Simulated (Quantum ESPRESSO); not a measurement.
# Ag: work function by face, part 2 of 6

Which face of Ag holds its electrons most tightly, and does packing explain the order?

Quantum ESPRESSO 7.5; plane-wave DFT, PBE, PseudoDojo norm-conserving pseudopotentials.

So far. Step 2 (Relaxing the ions of (111), PBE): The relaxation lowers the energy by 3 meV an atom. On the free atoms the largest force ends at 0.016 eV/Å.

### Step 3. Self-consistent run of (111), PBE

Both faces of the slab are alike, so a plain periodic cell serves and symmetry is kept.

Level of this step: plane-wave DFT, PBE, PseudoDojo norm-conserving pseudopotentials (Quantum ESPRESSO 7.5).

File 111.pbe.in:

```
&control
  prefix = '111.pbe'
  outdir = './out'
  pseudo_dir = './pseudo'
  calculation = 'scf'
  tprnfor = .true.
/
&system
  ibrav = 0
  nat = 5
  ntyp = 1
  ecutwfc = 74
  ecutrho = 296
  occupations = 'smearing'
  smearing = 'mv'
  degauss = 0.02
/
&electrons
  conv_thr = 1e-07
  mixing_beta = 0.4
  electron_maxstep = 120
  mixing_mode = 'local-TF'
/
ATOMIC_SPECIES
  Ag  107.8682  Ag.dojo-sr-pbe-0.4.1-standard.upf
CELL_PARAMETERS angstrom
  2.89206673505298 0.00000000000000 0.00000000000000
  1.44603336752649 2.50460326199580 0.00000000000000
  0.00000000000000 0.00000000000000 25.44545040394228
ATOMIC_POSITIONS crystal
  Ag  0.666666666700 0.666666666700 0.309644946000
  Ag  0.000000000000 0.000000000000 0.405455511500
  Ag  0.333333333300 0.333333333300 0.500000000000
  Ag  0.666666666700 0.666666666700 0.594544488500
  Ag  0.000000000000 0.000000000000 0.690355054000
K_POINTS automatic
  12 12 1 0 0 0
```

On the command line:

```bash
OMP_NUM_THREADS=1 mpirun -n 4 pw.x -nk 4 -in 111.pbe.in > 111.pbe.out
```

The log of the run:

```text
[banner, memory and clock lines left out]
Program PWSCF v.7.5 starts
[citation notice left out]

[...]
Message from routine setup:
[...]
bravais-lattice index     =            0
     lattice parameter (alat)  =       5.4652  a.u.
     unit-cell volume          =    1243.8099 (a.u.)^3
     number of atoms/cell      =            5
     number of atomic types    =            1
     number of electrons       =        95.00
     number of Kohn-Sham states=           58
     kinetic-energy cutoff     =      74.0000  Ry
     charge density cutoff     =     296.0000  Ry
     scf convergence threshold =      1.0E-07
     mixing beta               =       0.4000
     number of iterations used =            8  local-TF  mixing
     Exchange-correlation= PBE
                           (   1   4   3   4   0   0   0)

[...]
PseudoPot. # 1 for Ag read from file:
     ./pseudo/Ag.dojo-sr-pbe-0.4.1-standard.upf
     Pseudo is Norm-conserving + core correction, Zval = 19.0
     Generated using ONCVPSP code by D. R. Hamann
     Using radial grid of 1538 points,  6 beta functions with:
                l(1) =   0
                l(2) =   0
                l(3) =   1
                l(4) =   1
                l(5) =   2
                l(6) =   2

     atomic species   valence    mass     pseudopotential
     Ag               19.00   107.86820     Ag( 1.00)

     12 Sym. Ops., with inversion, found ( 6 have fractional translation)

[...]
number of k points=    19  Marzari-Vanderbilt smearing, width (Ry)=  0.0200
[...]
Dense  grid:   106685 G-vectors     FFT dimensions: (  30,  30, 270)

     Initial potential from superposition of free atoms

     starting charge      94.9977, renormalised to      95.0000

     negative rho (up, down):  7.905E-06 0.000E+00
     Starting wfcs are   50 randomized atomic wfcs +    8 random wfcs

     per-process dynamical memory:   137.0 Mb

     Self-consistent Calculation

     iteration #  1     ecut=    74.00 Ry     beta= 0.40
     Davidson diagonalization with overlap
     ethr =  1.00E-02,  avg # of iterations =  6.7

     Threshold (ethr) on eigenvalues was too large:
     Diagonalizing with lowered threshold

     Davidson diagonalization with overlap
     ethr =  2.78E-04,  avg # of iterations =  1.9

     negative rho (up, down):  2.118E-06 0.000E+00

     total energy              =   -1550.14355956 Ry
     estimated scf accuracy    <       0.27257629 Ry

     iteration #  2     ecut=    74.00 Ry     beta= 0.40
[...]
total energy              =   -1550.11682658 Ry
     estimated scf accuracy    <       0.08811005 Ry

     iteration #  3     ecut=    74.00 Ry     beta= 0.40
[...]
total energy              =   -1550.13174856 Ry
     estimated scf accuracy    <       0.00412390 Ry

     iteration #  4     ecut=    74.00 Ry     beta= 0.40
[...]
total energy              =   -1550.13189210 Ry
     estimated scf accuracy    <       0.00061128 Ry

     iteration #  5     ecut=    74.00 Ry     beta= 0.40
[...]
total energy              =   -1550.13187986 Ry
     estimated scf accuracy    <       0.00011350 Ry

     iteration #  6     ecut=    74.00 Ry     beta= 0.40
[...]
total energy              =   -1550.13188926 Ry
     estimated scf accuracy    <       0.00006149 Ry

     iteration #  7     ecut=    74.00 Ry     beta= 0.40
[...]
total energy              =   -1550.13189704 Ry
     estimated scf accuracy    <       0.00001664 Ry

     iteration #  8     ecut=    74.00 Ry     beta= 0.40
[...]
total energy              =   -1550.13190039 Ry
     estimated scf accuracy    <       0.00000573 Ry

     iteration #  9     ecut=    74.00 Ry     beta= 0.40
[...]
total energy              =   -1550.13190370 Ry
     estimated scf accuracy    <       0.00000152 Ry

     iteration # 10     ecut=    74.00 Ry     beta= 0.40
[...]
total energy              =   -1550.13190404 Ry
     estimated scf accuracy    <       0.00000019 Ry

     iteration # 11     ecut=    74.00 Ry     beta= 0.40
[...]
End of self-consistent calculation

          k = 0.0000 0.0000 0.0000 ( 13385 PWs)   bands (ev):

   -86.2933 -86.2931 -86.1990 -86.0690 -86.0689 -49.7882 -49.7642 -49.7105
   -49.7105 -49.7100 -49.7100 -49.6634 -49.6031 -49.6031 -49.5197 -49.5194
   -49.4923 -49.4923 -49.4923 -49.4923  -1.6835  -1.0551  -0.5474  -0.3711
    -0.3624   0.8788   0.9193   0.9894   0.9894   1.0723   1.0723   1.1134
     1.1134   1.2905   1.2905   1.3108   1.3108   1.4738   1.9852   1.9852
     2.0412   2.0412   2.2952   2.2952   2.5048   2.5048   2.6675   2.6675
     2.8765   4.9001   5.7703   9.5364  10.0474  10.3638  11.6367  12.0617
    14.1718  14.2695

          k = 0.0000 0.0962 0.0000 ( 13425 PWs)   bands (ev):

   -86.2925 -86.2924 -86.1983 -86.0682 -86.0682 -49.7861 -49.7634 -49.7191
   -49.7187 -49.7126 -49.7121 -49.6628 -49.6111 -49.6052 -49.5189 -49.5187
   -49.5005 -49.5005 -49.4944 -49.4944  -1.4942  -0.8730  -0.4166  -0.2269
    -0.2111   0.8266   0.8770   0.9433   1.0210   1.0815   1.1127   1.1661
     1.1909   1.1911   1.2711   1.3751   1.3765   1.4062   1.9092   1.9151
     1.9711   2.0520   2.1346   2.2922   2.3583   2.4942   2.5039   2.6729
     3.3799   5.1848   6.1759   9.6666  10.2121  10.5071  11.8013  12.2119
    14.3277  14.4305

[...]
the Fermi energy is     5.6439 ev

!    total energy              =   -1550.13190415 Ry
     estimated scf accuracy    <       0.00000003 Ry
     smearing contrib. (-TS)   =       0.00001753 Ry
     internal energy E=F+TS    =   -1550.13192168 Ry

     The total energy is F=E-TS. E is the sum of the following terms:
     one-electron contribution =  -10567.83871908 Ry
     hartree contribution      =    5297.46321512 Ry
     xc contribution           =    -231.52665883 Ry
     ewald contribution        =    3951.77024110 Ry

     convergence has been achieved in  11 iterations

     Forces acting on atoms (cartesian axes, Ry/au):

     atom    1 type  1   force =     0.00000000    0.00000000    0.00092483
     atom    2 type  1   force =    -0.00000000   -0.00000000   -0.00035407
     atom    3 type  1   force =     0.00000000    0.00000000    0.00000000
     atom    4 type  1   force =     0.00000000    0.00000000    0.00035407
     atom    5 type  1   force =    -0.00000000   -0.00000000   -0.00092483

     Total force =     0.001400     Total SCF correction =     0.000761
     SCF correction compared to forces is large: reduce conv_thr to get better values

[...]
```

The job ended after 71 s (4 MPI ranks of Arm Neoverse V2, shared host; peak memory 0.87 GiB).

This step gave:

```
free energy  : -21090.6190 eV
Fermi energy : 5.644 eV
```

### Step 4. Electrostatic potential of (111)

The vacuum level is read from the electrostatic potential (plot_num = 11), averaged over planes.

File 111.pbe.pot.in:

```
&inputpp
  prefix = '111.pbe'
  outdir = './out'
  filplot = '111.pbe.pot.dat'
  plot_num = 11
/
```

On the command line:

```bash
OMP_NUM_THREADS=1 mpirun -n 4 pp.x -in 111.pbe.pot.in > 111.pbe.pot.out
```

The log of the run:

```text
[banner, memory and clock lines left out]
Program POST-PROC v.7.5 starts

          URL

     ./out/111.pbe.save/

     IMPORTANT: XC functional enforced from input :
     Exchange-correlation= PBE
                           (   1   4   3   4   0   0   0)
     Any further DFT definition will be discarded
     Please, verify this is what you really want

     Calling punch_plot, plot_num =  11
     Writing data to file  111.pbe.pot.dat
     Message from routine chdens:
     namelist plot not found or invalid, exiting
```

Elapsed: 0.72 s, on 4 MPI ranks; peak memory 0.09 GiB; 2.5 s of CPU time.

This step gave:

- work function of the upper face: 4.520 eV
- slope of the potential above: 2.37e-4 eV/Å
- upper vacuum line continued to the top atoms, over the Fermi level: 4.519 eV
- work function of the lower face: 4.520 eV
- slope of the potential below: -1.72e-4 eV/Å
- lower vacuum line continued to the bottom atoms, over the Fermi level: 4.519 eV

The potential energy, planar mean oscillates, so the rows of the table below give means over windows of 2.45 Å about each position, cut where the curve ends. Its maxima inside the range that stand out by 2 % of the span (Å: eV): 9.0: 1.14, 11.5: 1.07, 13.9: 1.07, 16.4: 1.14. Its minima: 7.9: -28.9, 10.3: -29.0, 12.7: -29.1, 15.2: -29.0, 17.5: -28.9.

Electrostatic potential energy of an electron; zero at the Fermi level. Table of potential energy, planar mean by z; means over each step:

| z (Å) | potential energy, planar mean (eV) |
| --- | --- |
| 1.23 | 4.52 |
| 3.68 | 4.52 |
| 6.12 | 2.53 |
| 8.58 | -10.3 |
| 11.03 | -10.6 |
| 13.47 | -10.5 |
| 15.93 | -10.4 |
| 18.38 | -7.78 |
| 20.83 | 4.48 |
| 23.28 | 4.52 |

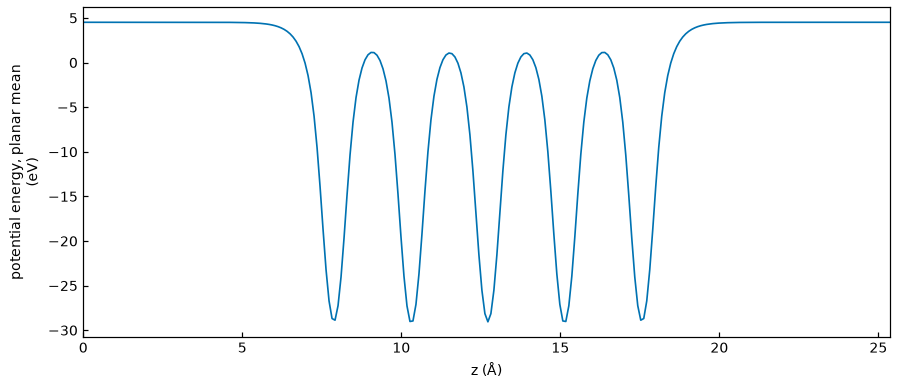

Potential energy, planar mean against z.

### Step 5. Ground state of (111), PBEsol

The same atoms under a second functional.

Level of this step: plane-wave DFT, PBEsol, PseudoDojo norm-conserving pseudopotentials (Quantum ESPRESSO 7.5).

111.pbesol.in, as its differences from the input of step 3:

```diff
@@ -1,3 +1,3 @@
 &control
-  prefix = '111.pbe'
+  prefix = '111.pbesol'
   outdir = './out'
@@ -24,3 +24,3 @@
 ATOMIC_SPECIES
-  Ag  107.8682  Ag.dojo-sr-pbe-0.4.1-standard.upf
+  Ag  107.8682  Ag.dojo-sr-pbesol-0.4.1-standard.upf
 CELL_PARAMETERS angstrom
```

On the command line:

```bash
OMP_NUM_THREADS=1 mpirun -n 4 pw.x -nk 4 -in 111.pbesol.in > 111.pbesol.out
```

The log of the run:

```text
[banner, memory and clock lines left out]
Program PWSCF v.7.5 starts
[...]
Message from routine setup:
[...]
number of electrons       =        95.00
     number of Kohn-Sham states=           58
     kinetic-energy cutoff     =      74.0000  Ry
     charge density cutoff     =     296.0000  Ry
[...]
number of k points=    19  Marzari-Vanderbilt smearing, width (Ry)=  0.0200
[...]
Dense  grid:   106685 G-vectors     FFT dimensions: (  30,  30, 270)
[...]
negative rho (up, down):  7.933E-06 0.000E+00
     Starting wfcs are   50 randomized atomic wfcs +    8 random wfcs
[...]
negative rho (up, down):  6.695E-06 0.000E+00
[...]
estimated scf accuracy    <       0.32229352 Ry
[...]
negative rho (up, down):  1.333E-08 0.000E+00
[...]
estimated scf accuracy    <       0.09948354 Ry
[...]
estimated scf accuracy    <       0.00513914 Ry
[...]
estimated scf accuracy    <       0.00072963 Ry
[...]
estimated scf accuracy    <       0.00010323 Ry
[...]
estimated scf accuracy    <       0.00006014 Ry
[...]
estimated scf accuracy    <       0.00001868 Ry
[...]
estimated scf accuracy    <       0.00000921 Ry
[...]
estimated scf accuracy    <       0.00000197 Ry
[...]
estimated scf accuracy    <       0.00000026 Ry
[...]
the Fermi energy is     5.4698 ev
!    total energy              =   -1548.90022490 Ry
     estimated scf accuracy    <       0.00000003 Ry
     smearing contrib. (-TS)   =      -0.00006113 Ry
     internal energy E=F+TS    =   -1548.90016377 Ry
[...]
one-electron contribution =  -10567.46912005 Ry
     hartree contribution      =    5296.65851152 Ry
     xc contribution           =    -229.85979634 Ry
     ewald contribution        =    3951.77024110 Ry
     convergence has been achieved in  11 iterations
[...]
Total force =     0.017776     Total SCF correction =     0.001091
[...]
```

Run time: 71 s. Hardware: 4 MPI ranks; peak memory 0.88 GiB.

Numbers from this step:

| Quantity | Value |
| --- | --- |
| free energy | -21073.8611 eV |
| Fermi energy | 5.470 eV |

### Step 6. Potential by pp.x of (111)

File 111.pbesol.pot.in:

```
&inputpp
  prefix = '111.pbesol'
  outdir = './out'
  filplot = '111.pbesol.pot.dat'
  plot_num = 11
/
```

On the command line:

```bash
OMP_NUM_THREADS=1 mpirun -n 4 pp.x -in 111.pbesol.pot.in > 111.pbesol.pot.out
```

Run time: 0.71 s. Hardware: 4 MPI ranks; peak memory 0.11 GiB; 2.5 s of CPU time.

Numbers from this step:

- work function of the upper face: 4.656 eV
- slope of the potential above: 1.95e-4 eV/Å
- upper vacuum line continued to the top atoms, over the Fermi level: 4.655 eV
- work function of the lower face: 4.656 eV
- slope of the potential below: -1.42e-4 eV/Å
- lower vacuum line continued to the bottom atoms, over the Fermi level: 4.655 eV

On (111) the work function under PBEsol lies +0.14 eV from PBE's.

[end of part 2 of 6]

[Logs are printed without paths, hosts, clocks, repeated set-up lines and the standing remarks that a program may print on its own settings, such as how far it seeks lower states.]

[Hosts, paths, dates, database ids (printed as entryN), source tags and the programs' standing remarks are cut or masked in the printed files.]

[Maps of the electrostatic potential energy from the unnamed code leave out the sawtooth potential of an applied field or a dipole correction, so their vacuum need not be flat; planar profiles and work functions include it.]
